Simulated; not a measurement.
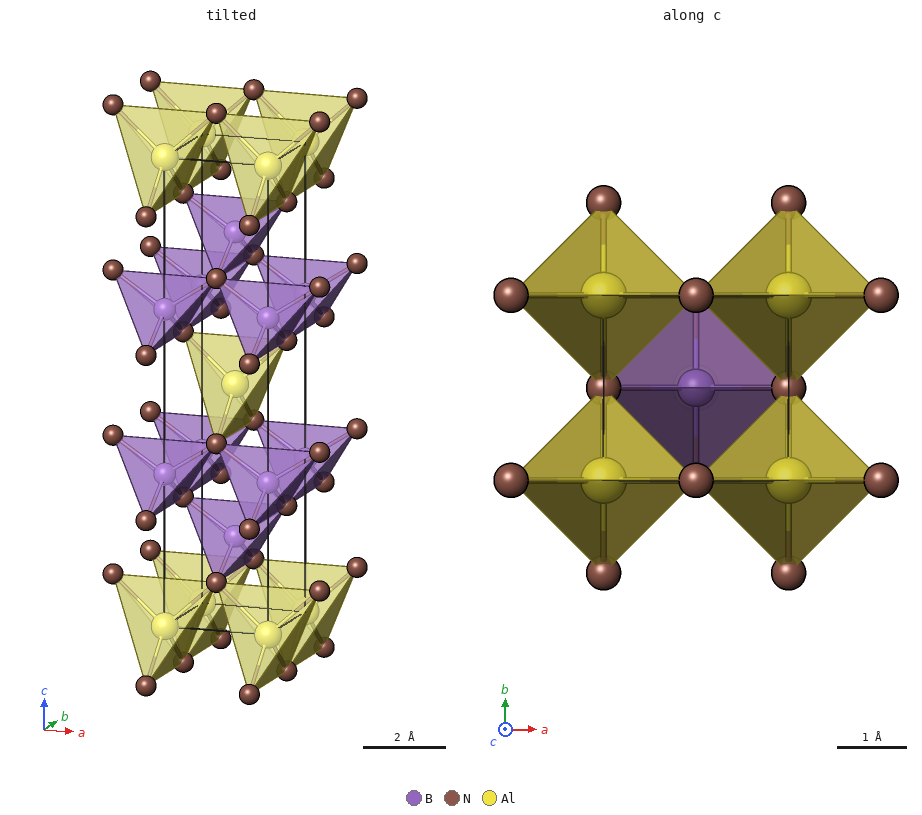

We look at a polyhedral model of the crystal slightly off an axis and along the c axis. The wireframe shows the conventional unit cell. A few atoms beyond the faces are included.

AlB₂N₃, space group I-4m2 (No. 119), a = 2.711 Å, b = 2.711 Å, c = 11.889 Å, α = 90.00°, β = 90.00°, γ = 90.00°. The model was built from a structure type filled with these elements by a generator (whether the compound takes this form wasn't checked). Earlier steps of the study may have refined or changed the cell and positions. It was run through an electronic-structure code as a DFT input.

This one geometry was computed with an electronic-structure code (DFT, plane waves, PAW) at four levels of theory: r2SCAN, HSE06, PBE0 and PBE. It was relaxed beforehand with r2SCAN.

> Which level gives the highest pressure at this volume, and what does that say about its equilibrium volume?

Highest: PBE (4.7 GPa), which points to the largest equilibrium volume. Lowest, with the smallest volume: HSE06 (-2.9 GPa) and PBE0 (-2.9 GPa). Levels within 0.5 GPa of each other can't be told apart.

> How does the band gap change with the level of theory?

PBE: a gap of 3.26 eV, indirect; r2SCAN: a gap of 3.83 eV, indirect; HSE06: a gap of 4.55 eV, indirect; PBE0: a gap of 5.31 eV, indirect.

> Collect the results in a table.

| level | cutoff (eV) | k-mesh of the run's cell | gap (eV) | pressure (GPa) |
| --- | --- | --- | --- | --- |
| r2SCAN | 500 | 12×12×12 | 3.83 | 0.0 |
| HSE06 | 420 | 8×8×8 | 4.55 | -2.9 |
| PBE0 | 420 | 8×8×8 | 5.31 | -2.9 |
| PBE | 420 | 12×12×12 | 3.26 | 4.7 |

Gaps are taken on the k-mesh, the band path or extra points of each run.

Wall-clock times with 6 atoms in the input: PBE band structure, 15 s; r2SCAN single point, 22 s; PBE0 single point, 8.4 min; HSE06 single point, 8.6 min. They ran on 4 threads of Intel Xeon at 2.5 GHz (Skylake/Cascade Lake). Launch command: `dft run input.yaml --threads 4 --pin off --max-ram 6451MiB --backend cpu --events-out ev --progress --plain --runs-dir out`. The times give a sense of scale, and aren't a controlled comparison. The hosts were shared with other jobs. The program was a development build.
